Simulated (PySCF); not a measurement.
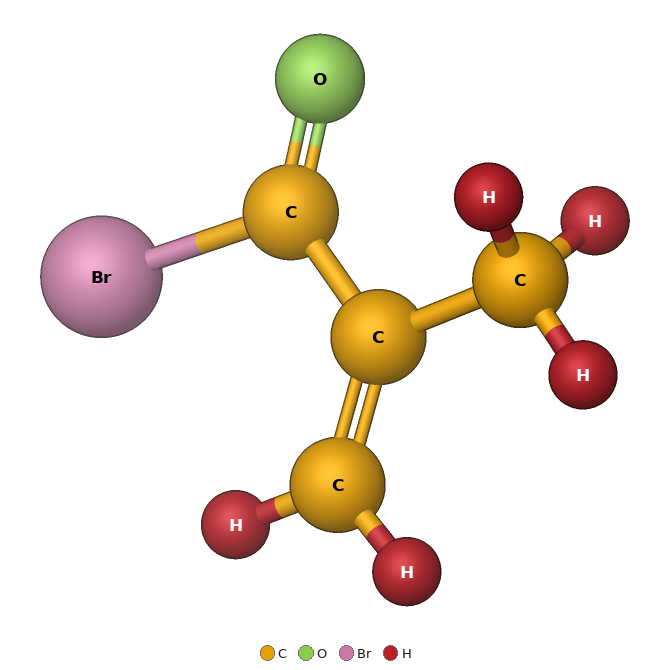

Computed geometry: GFN2-xTB optimisation. No frequency run is at hand to confirm it as a minimum. Level of theory: B3LYP/pcJ-1 (pcSseg-1 on Br), gas phase (PySCF 2.14.0).

Computed properties:

The species is C4H5BrO (`C=C(C)C(=O)Br`).
- dipole moment: 3.44 D
- HOMO energy (Kohn–Sham orbital): −7.76 eV
- LUMO energy (Kohn–Sham orbital): −2.46 eV
- HOMO–LUMO gap: 5.30 eV

The geometry is semi-empirical. Around Br such bond lengths and angles can be off by a tenth of an ångström or more and by several degrees, and values that hang on the shape move with them.

Timing: the PySCF run behind this (11 atoms in its input) took 80 s of wall time on one thread (processor not recorded).
